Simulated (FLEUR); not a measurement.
## Anisotropy of 2 ML Fe on Cu(001), 3 substrate layers with FLEUR

One state of 2 ML Fe on Cu(001), 3 substrate layers is converged without symmetry. Force theorems then give its anisotropy.

Calculated with FLEUR MaX-R8.1; PBE; all-electron FLAPW film, Dirac cores, scalar-relativistic bands.

### 1. Set-up

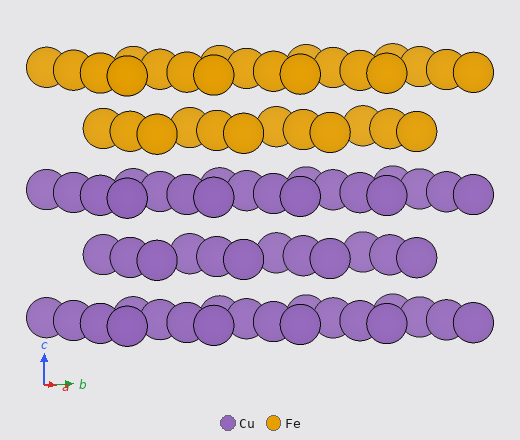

The starting structure, seen from the side, with the c axis up (copper purple, iron orange). 3×4×1 cells are drawn. Some periodic images of atoms are drawn too.

The cell holds 5 atoms: 3 Cu and 2 Fe. Cell: a = 2.556 Å, b = 2.556 Å, c = 21.066 Å, α = 90.0°, β = 90.0°, γ = 90.0°. Pseudomorphic film, hard-sphere layer spacings, unrelaxed. Vacuum lies along c.

Coordinates:

```cif
data_structure
_symmetry_space_group_name_H-M 'P 1'
_symmetry_Int_Tables_number 1
_cell_length_a 2.5562
_cell_length_b 2.5562
_cell_length_c 21.0662
_cell_angle_alpha 90.000
_cell_angle_beta 90.000
_cell_angle_gamma 90.000
_cell_volume 137.65
loop_
_atom_site_label
_atom_site_type_symbol
_atom_site_fract_x
_atom_site_fract_y
_atom_site_fract_z
_atom_site_occupancy
Cu1 Cu 0.00000 0.00000 0.33228 1
Cu2 Cu 0.50000 0.50000 0.41809 1
Cu3 Cu 0.00000 0.00000 0.50389 1
Fe4 Fe 0.50000 0.50000 0.58711 1
Fe5 Fe 0.00000 0.00000 0.66771 1
```

### 2. The magnetic state

The force theorems are single passes in this state's potential, so it has to be converged first.

No symmetry is used, so that later steps may turn the spins freely; k and −k are joined. FLEUR takes the sheet as a true film: the images along c are dropped, heights are typed in bohr, and the vacuum on both sides is semi-infinite. inpgen writes inp.xml from crystal.txt; cutoffs, mixing, functional, smearing and local orbitals are then set in the file. The k list scf (kpts.xml, not shown) is a Γ-centred 10×10×1 mesh; where the ranks do not divide the number of points, some are split in two of half the weight.

File inp.xml:

```
<?xml version="1.0" encoding="UTF-8" standalone="no"?>
<fleurInput fleurInputVersion="0.39">
   <comment>
      Fe2Cu3
   </comment>
   <calculationSetup>
      <cutoffs Kmax="3.68" Gmax="11.0" GmaxXC="11.0" numbands="0"/>
      <scfLoop itmax="150" minDistance="0.00002" maxIterBroyd="15" imix="Anderson" alpha="0.03" precondParam="0.0" spinf="2.0" sdNocoIR="T"/>
      <coreElectrons ctail="F" frcor="F" kcrel="0" coretail_lmax="0"/>
      <xcFunctional name="pbe" relativisticCorrections="F"/>
      <magnetism jspins="2" l_noco="F" l_ss="F">
         <qss>0.0 0.0 0.0</qss>
         <mtNocoParams l_mperp="F" l_mtNocoPot="F" l_relaxSQA="F" mag_mixing_scheme="0" mix_RelaxWeightOffD="1.0" l_constrained="F" mix_constr="1.0"/>
         <sourceFreeMag l_sourceFree="F" l_scaleMag="F" mag_scale="1.0"/>
      </magnetism>
      <soc l_soc="F" theta="0.0" phi="0.0" spav="F"/>
      <expertModes spex="0" secvar="F"/>
      <geometryOptimization l_f="F" forcealpha="1.0" forcemix="BFGS" epsdisp="0.00001" epsforce="0.00001"/>
      <ldaU l_linMix="F" mixParam="0.05" spinf="1.0"/>
   </calculationSetup>
   <cell>
      <bzIntegration valenceElectrons="65.0" mode="hist" fermiSmearingEnergy="0.00183747">
         <kPointListSelection listName="scf"/>
         <xi:include xmlns:xi="http://www.w3.org/2001/XInclude" href="kpts.xml"> </xi:include>
      </bzIntegration>
      <xi:include xmlns:xi="http://www.w3.org/2001/XInclude" href="sym.xml"> </xi:include>
      <filmLattice scale="1.0" dVac="18.73" dTilda="21.23">
         <bravaisMatrixFilm>
            <row-1>    4.8305179197025199     0.0000000000000000</row-1>
            <row-2>    0.0000000000000000     4.8305179197025199</row-2>
         </bravaisMatrixFilm>
         <vacuumEnergyParameters vacuum="1" spinUp="-.25" spinDown="-.25"/>
         <vacuumEnergyParameters vacuum="2" spinUp="-.25" spinDown="-.25"/>
      </filmLattice>
   </cell>
   <atomSpecies>
      <species name="Copper (Cu)" element="Cu" atomicNumber="29">
         <mtSphere radius="2.29" gridPoints="757" logIncrement="0.016"/>
         <atomicCutoffs lmax="8" lnonsphr="6"/>
         <electronConfig flipSpins="F">
            <coreConfig>(1s1/2) (2s1/2) (2p1/2) (2p3/2) (3s1/2) (3p1/2) (3p3/2)</coreConfig>
            <valenceConfig>(4s1/2) (3d3/2) (3d5/2)</valenceConfig>
            <stateOccupation state="(4s1/2)" spinUp="0.500000" spinDown="0.500000"/>
         </electronConfig>
         <energyParameters s="4" p="4" d="3" f="4"/>
      </species>
      <species name="Iron (Fe) 2.801" element="Fe" atomicNumber="26">
         <mtSphere radius="2.23" gridPoints="737" logIncrement="0.016"/>
         <atomicCutoffs lmax="8" lnonsphr="6"/>
         <electronConfig flipSpins="F">
            <coreConfig>(1s1/2) (2s1/2) (2p1/2) (2p3/2)</coreConfig>
            <valenceConfig>(3s1/2) (3p1/2) (3p3/2) (4s1/2) (3d3/2) (3d5/2)</valenceConfig>
            <stateOccupation state="(3d3/2)" spinUp="1.4005" spinDown="0.9995"/>
            <stateOccupation state="(3d5/2)" spinUp="3.0" spinDown="0.6"/>
         </electronConfig>
         <energyParameters s="4" p="4" d="3" f="4"/>
         <lo type="SCLO" l="0" n="3" eDeriv="0"/>
         <lo type="SCLO" l="1" n="3" eDeriv="0"/>
      </species>
   </atomSpecies>
   <atomGroups>
      <atomGroup species="Copper (Cu)">
         <filmPos label="                   1">.0000000000 .0000000000 -6.6766391435</filmPos>
         <force calculate="T" relaxXYZ="TTT"/>
         <nocoParams  alpha="0.0" beta="0.0"/>
      </atomGroup>
      <atomGroup species="Copper (Cu)">
         <filmPos label="                   2">1.000/2.000 1.000/2.000 -3.2609499377</filmPos>
         <force calculate="T" relaxXYZ="TTT"/>
         <nocoParams  alpha="0.0" beta="0.0"/>
      </atomGroup>
      <atomGroup species="Copper (Cu)">
         <filmPos label="                   3">.0000000000 .0000000000 .1547392681</filmPos>
         <force calculate="T" relaxXYZ="TTT"/>
         <nocoParams  alpha="0.0" beta="0.0"/>
      </atomGroup>
      <atomGroup species="Iron (Fe) 2.801">
         <filmPos label="                   4">1.000/2.000 1.000/2.000 3.4677997543</filmPos>
         <force calculate="T" relaxXYZ="TTT"/>
         <nocoParams  alpha="0.0" beta="0.0"/>
      </atomGroup>
      <atomGroup species="Iron (Fe) 2.801">
         <filmPos label="                   5">.0000000000 .0000000000 6.6766391435</filmPos>
         <force calculate="T" relaxXYZ="TTT"/>
         <nocoParams  alpha="0.0" beta="0.0"/>
      </atomGroup>
   </atomGroups>
   <output dos="F" band="F" slice="F">
      <bandDOS minEnergy="-.5*Htr" maxEnergy="0.5*Htr" sigma="0.015" storeEVData="T"/>
      <plotting iplot="0" polar="F">
         <plot TwoD="T" vec1="  1.0  0.0  0.0" vec2="  0.0  1.0  0.0" vec3="  0.0  0.0  1.0" zero="  0.0  0.0 -0.5" file="plot"/>
      </plotting>
      <moessbauerParams electricFieldGradient="F" isomerShift="F" coreHyperfine="F" valenceHyperfine="F"/>
   </output>
</fleurInput>
```

File crystal.txt:

```
Fe2Cu3
&input film=T cartesian=F /
2.55620000000  0.00000000000  0.00000000000
0.00000000000  2.55620000000  0.00000000000
0.00000000000  0.00000000000  1.00000000000
1.8897261246
1.0 1.0 1.0

5
29 0.00000000000  0.00000000000  -6.67663914352
29 0.50000000000  0.50000000000  -3.26094993771
29 0.00000000000  0.00000000000  0.15473926811
26 0.50000000000  0.50000000000  3.46779975430 : 2.801
26 0.00000000000  0.00000000000  6.67663914352 : 2.801

&kpt div1=10 div2=10 div3=1 gamma=T /
```

Command:

```sh
> OMP_NUM_THREADS=1 inpgen -f crystal.txt -nosym -noco > inpgen.log  # inp.xml is then edited as shown
> OMP_NUM_THREADS=1 mpirun -n 4 fleur_MPI > fleur.log
```

Output:

```text
Welcome to FLEUR        (www.flapw.de)
      MaX-Release 8.1          (www.max-centre.eu)

 ========== k-point set info ==========
 Selected k-point list: scf
 k-point list type: mesh
 0 x 0 x 0
 Number of k points: 52

 ------------Calculation Setup---------------------------
 Number of MPI-tasks      :            4
 Number of PE/node        :            4
 Number of OMP-threads    :            1
 k-points in parallel     :            4
 pe's per k-point         :            1
 No of k-point loops      :           13
 Eigenvalue solver        :       lapack
 Number of basis functions:          460
 Approximate size of matrices (H+S) per k-point:         0.006 GB
 --------------------------------------------------------
 Iteration:     1   Distance:     155.40241088 me/bohr^3
 Iteration:     2   Distance:     143.04298566 me/bohr^3
 Iteration:     3   Distance:     117.25974559 me/bohr^3
 Iteration:     4   Distance:      52.53628869 me/bohr^3
 Iteration:     5   Distance:      21.12416248 me/bohr^3
 Iteration:     6   Distance:      17.93575538 me/bohr^3
 Iteration:     7   Distance:      16.82760091 me/bohr^3
 Iteration:     8   Distance:      16.67887081 me/bohr^3
 Iteration:     9   Distance:      20.73621762 me/bohr^3
 Iteration:    10   Distance:      14.22981546 me/bohr^3
[... 34 iterations left out ...]
 Iteration:    45   Distance:       0.00074300 me/bohr^3
 Iteration:    46   Distance:       0.00069215 me/bohr^3
 Iteration:    47   Distance:       0.00050959 me/bohr^3
 Iteration:    48   Distance:       0.00045673 me/bohr^3
 Iteration:    49   Distance:       0.00026126 me/bohr^3
 Iteration:    50   Distance:       0.00017208 me/bohr^3
 Iteration:    51   Distance:       0.00009326 me/bohr^3
 Iteration:    52   Distance:       0.00003967 me/bohr^3
 Iteration:    53   Distance:       0.00002463 me/bohr^3
 Iteration:    54   Distance:       0.00001694 me/bohr^3

 ********************************************************************
 Run finished successfully
 Stop message:
   all done
 ********************************************************************

--- out.xml (last complete iteration) ---
<iteration numberForCurrentRun="   54" overallNumber="   54">
         [... left out ...]
         <bandgap value="-0.0000000002" units="eV"/>
         <sumValenceSingleParticleEnergies value="-51.5670969151" units="Htr"/>
         <FermiEnergy value="-0.1606937679" units="Htr"/>
         <valenceDensity>
            <mtCharges spin="1">
               <mtCharge atomType="1" total="4.9745207" s="0.2235865" p="0.1276501" d="4.6154373" f="0.0059278"/>
               <mtCharge atomType="2" total="5.0232420" s="0.2229712" p="0.1900033" d="4.5981365" f="0.0092831"/>
               <mtCharge atomType="3" total="5.0965807" s="0.2348835" p="0.2069061" d="4.6399191" f="0.0112994"/>
               <mtCharge atomType="4" total="8.6652699" s="1.1786235" p="3.1558527" d="4.3151127" f="0.0121439"/>
               <mtCharge atomType="5" total="8.7268274" s="1.1826108" p="3.1188679" d="4.4140776" f="0.0086048"/>
            </mtCharges>
            <mtCharges spin="2">
               <mtCharge atomType="1" total="4.9716029" s="0.2235369" p="0.1291170" d="4.6110886" f="0.0059442"/>
               <mtCharge atomType="2" total="5.0323885" s="0.2266163" p="0.1922400" d="4.6013125" f="0.0093797"/>
               <mtCharge atomType="3" total="5.0227923" s="0.2492921" p="0.2268134" d="4.5339251" f="0.0099507"/>
               <mtCharge atomType="4" total="6.0619062" s="1.1780195" p="3.1674931" d="1.7040768" f="0.0099194"/>
               <mtCharge atomType="5" total="5.8751684" s="1.1717965" p="3.1160080" d="1.5797682" f="0.0061563"/>
            </mtCharges>
            <spinDependentCharge spin="1" total="35.2806900" interstitial="2.6838161" mtSpheres="32.4864406" vacuum1="0.0680686" vacuum2="0.0423645"/>
            <spinDependentCharge spin="2" total="29.7193102" interstitial="2.6663045" mtSpheres="26.9638583" vacuum1="0.0452640" vacuum2="0.0438835"/>
            <totalCharge value="65.0000002081"/>
         </valenceDensity>
         [... left out ...]
         <allElectronCharges>
            <spinDependentCharge spin="1" total="72.2806900" interstitial="2.6910260" mtSpheres="69.4792308" vacuum1="0.0680686" vacuum2="0.0423645"/>
            <spinDependentCharge spin="2" total="66.7193103" interstitial="2.6735515" mtSpheres="63.9566113" vacuum1="0.0452640" vacuum2="0.0438835"/>
            <totalCharge value="139.0000002368"/>
         </allElectronCharges>
         <magneticMomentsInMTSpheres units="muBohr">
            <globalMagMoment atomType="1" vec="0.00000   0.00000   0.00292"/>
            <localMagMoment atomType="1" vec="0.00000   0.00000   0.00292"/>
            <globalMagMoment atomType="2" vec="0.00000   0.00000  -0.00915"/>
            <localMagMoment atomType="2" vec="0.00000   0.00000  -0.00915"/>
            <globalMagMoment atomType="3" vec="0.00000   0.00000   0.07382"/>
            <localMagMoment atomType="3" vec="0.00000   0.00000   0.07382"/>
            <globalMagMoment atomType="4" vec="0.00000   0.00000   2.60336"/>
            <localMagMoment atomType="4" vec="0.00000   0.00000   2.60336"/>
            <globalMagMoment atomType="5" vec="0.00000   0.00000   2.85166"/>
            <localMagMoment atomType="5" vec="0.00000   0.00000   2.85166"/>
         </magneticMomentsInMTSpheres>
         <moessbauerParams unitsHFF="kG" unitsIS="e/bohr^3" unitsEFG="Htr/bohr^2">
         </moessbauerParams>
         <totalEnergy value="    -7510.6439155713" units="Htr">
            <sumOfEigenvalues value="    -4376.0180684735">
               <coreElectrons value="-4324.4509715584"/>
               <valenceElectrons value="-51.5670969151"/>
            </sumOfEigenvalues>
            <densityCoulombPotentialIntegral value="-11598.5385721785"/>
            <densityEffectivePotentialIntegral value="-12007.4498468776"/>
            <chargeDenXCDenIntegral value="-314.7861310046"/>
            <FockExchangeEnergyValence value="0.0000000000"/>
            <FockExchangeEnergyCore value="0.0000000000"/>
            <atomTypeDependentContributions atomType="1">
               <electronNucleiInteractionDifferentMTs value="1989.1512485655"/>
               <MadelungTerm value="-4.4958987649"/>
            </atomTypeDependentContributions>
            <atomTypeDependentContributions atomType="2">
               <electronNucleiInteractionDifferentMTs value="1989.7935199775"/>
               <MadelungTerm value="-3.6204644666"/>
            </atomTypeDependentContributions>
            <atomTypeDependentContributions atomType="3">
               <electronNucleiInteractionDifferentMTs value="1990.1875097347"/>
               <MadelungTerm value="-3.1271957461"/>
            </atomTypeDependentContributions>
            <atomTypeDependentContributions atomType="4">
               <electronNucleiInteractionDifferentMTs value="1519.2272810008"/>
               <MadelungTerm value="-4.5978922831"/>
            </atomTypeDependentContributions>
            <atomTypeDependentContributions atomType="5">
               <electronNucleiInteractionDifferentMTs value="1518.4646011132"/>
               <MadelungTerm value="-5.3546652291"/>
            </atomTypeDependentContributions>
            <tkbTimesEntropy value="0.0013672171"/>
            <freeEnergy value="-7510.6452827884"/>
            <extrapolationTo0K value="-7510.6445991798"/>
         </totalEnergy>
         <densityConvergence units="me/bohr^3">
            <chargeDensity spin="1" distance="0.0000067394"/>
            <chargeDensity spin="2" distance="0.0000125479"/>
            <overallChargeDensity distance="0.0000169393"/>
            <spinDensity distance="0.0000108994"/>
         </densityConvergence>
      </iteration>
```

Run time: 5.6 min. Hardware: 4 MPI ranks of Arm Neoverse V1, shared host; peak memory 1.1 GiB; 22 min of CPU time.

Spin moment in the muffin-tin sphere by atom:

| atom | spin moment in the muffin-tin sphere (μB) |
| --- | --- |
| Cu1 | 0.00 |
| Cu2 | -0.01 |
| Cu3 | 0.07 |
| Fe4 | 2.60 |
| Fe5 | 2.85 |

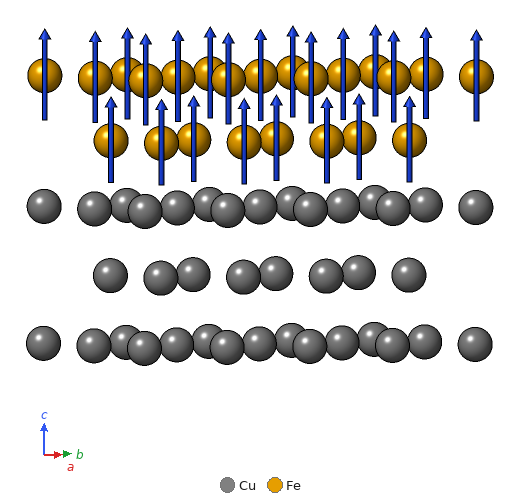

Spin moment in the muffin-tin sphere as arrows, the longest 2.85 μB. Up and down stand for the sign. Arrows give size and sign along the axis of quantisation, drawn up and down the page. 2×4×1 cells are drawn. Some periodic images of atoms are drawn too.

Read from the output:

- free energy: -204375.0697 eV
- magnetization: 5.561 μB
- final state: ferromagnetic

After 54 cycles the largest moment stands at 2.85 μB.

### 3. Anisotropy by the force theorem, rung 1

Anisotropy is a small difference, so it is taken from sums over occupied states at a frozen potential, where most errors cancel.

One pass with spin–orbit coupling for each direction, from the saved density. The k list mae (kpts.xml, not shown) is a Γ-centred 16×16×1 mesh.

inp.xml: that of step 2 with these lines changed.

```diff
@@ -6,4 +6,4 @@
    <calculationSetup>
-      <cutoffs Kmax="3.68" Gmax="11.0" GmaxXC="11.0" numbands="0"/>
-      <scfLoop itmax="150" minDistance="0.00002" maxIterBroyd="15" imix="Anderson" alpha="0.03" precondParam="0.0" spinf="2.0" sdNocoIR="T"/>
+      <cutoffs Kmax="3.68" Gmax="11.0" GmaxXC="11.0" numbands="145"/>
+      <scfLoop itmax="1" minDistance="0.00002" maxIterBroyd="15" imix="Anderson" alpha="0.03" precondParam="0.0" spinf="2.0" sdNocoIR="T"/>
       <coreElectrons ctail="F" frcor="F" kcrel="0" coretail_lmax="0"/>
@@ -15,3 +15,3 @@
       </magnetism>
-      <soc l_soc="F" theta="0.0" phi="0.0" spav="F"/>
+      <soc l_soc="T" theta="0.0" phi="0.0" spav="F"/>
       <expertModes spex="0" secvar="F"/>
@@ -22,3 +22,3 @@
       <bzIntegration valenceElectrons="65.0" mode="hist" fermiSmearingEnergy="0.00183747">
-         <kPointListSelection listName="scf"/>
+         <kPointListSelection listName="mae"/>
          <xi:include xmlns:xi="http://www.w3.org/2001/XInclude" href="kpts.xml"> </xi:include>
@@ -94,2 +94,5 @@
    </output>
+   <forceTheorem>
+      <MAE theta="0.0 1.5707963 1.5707963" phi="0.0 0.0 1.5707963"/>
+   </forceTheorem>
 </fleurInput>
```

Command:

```sh
> OMP_NUM_THREADS=1 mpirun -n 4 fleur_MPI -warn_only > fleur.log
```

Output:

```text
[banner, memory and clock lines left out]
Welcome to FLEUR        (www.flapw.de)
      MaX-Release 8.1          (www.max-centre.eu)

 ========== k-point set info ==========
 Selected k-point list: mae
 k-point list type: mesh
 0 x 0 x 0
 Number of k points: 256

 [... set-up left out ...]
 ********************************************************************
 Run finished successfully
 Stop message:
   Forcetheorem MAE
 ********************************************************************

--- out.xml (force theorem) ---
<Forcetheorem_MAE Angles="3" units="Htr">
            <Angle theta="0.0000000" phi="0.0000000" ev-sum="-51.568990799"/>
            <Angle theta="1.5707963" phi="0.0000000" ev-sum="-51.568992418"/>
            <Angle theta="1.5707963" phi="1.5707963" ev-sum="-51.568992418"/>
         </Forcetheorem_MAE>
```

Run time: 2.3 min. Hardware: 4 MPI ranks; peak memory 1.5 GiB; 9.3 min of CPU time.

Anisotropy energies, by row:

| axis | x | y | z | band energy less the first axis' (meV a cell) |
| --- | --- | --- | --- | --- |
| z | 0 | 0 | 1 | 0 |
| x | 1 | 0 | 0 | -0.04406 |
| y | 0 | 1 | 0 | -0.04406 |

Shape anisotropy is not in these numbers.

### 4. Anisotropy by the force theorem, rung 2

A second rung shows how far the first can be trusted.

The k list mae (kpts.xml, not shown) is a Γ-centred 25×25×1 mesh.

inp.xml is that of step 3.

Output:

```text
[banner, memory and clock lines left out]
Welcome to FLEUR        (www.flapw.de)
      MaX-Release 8.1          (www.max-centre.eu)

 ========== k-point set info ==========
 Selected k-point list: mae
 k-point list type: mesh
 0 x 0 x 0
 Number of k points: 628

 [... set-up left out ...]
 ********************************************************************
 Run finished successfully
 Stop message:
   Forcetheorem MAE
 ********************************************************************

--- out.xml (force theorem) ---
<Forcetheorem_MAE Angles="3" units="Htr">
            <Angle theta="0.0000000" phi="0.0000000" ev-sum="-51.569110520"/>
            <Angle theta="1.5707963" phi="0.0000000" ev-sum="-51.569114389"/>
            <Angle theta="1.5707963" phi="1.5707963" ev-sum="-51.569114389"/>
         </Forcetheorem_MAE>
```

Run time: 5.6 min. Hardware: 4 MPI ranks; peak memory 3 GiB.

Anisotropy energies, by row:

| axis | x | y | z | band energy less the first axis' (meV a cell) |
| --- | --- | --- | --- | --- |
| z | 0 | 0 | 1 | 0 |
| x | 1 | 0 | 0 | -0.1053 |
| y | 0 | 1 | 0 | -0.1053 |

[end of part 1 of 2]

[Logs and program files are shortened in this print: banners, set-up blocks, solver, clock and traceback lines can be left out without a mark of their own.]

[Logs are printed without paths, hosts, clocks, repeated set-up lines and the standing remarks that a program may print on its own settings, such as how far it seeks lower states.]

[Hosts, paths, dates, database ids (printed as entryN), source tags and the programs' standing remarks are cut or masked in the printed files.]

[Where a cell is said to come from a database of computed structures, the database is the Materials Project.]
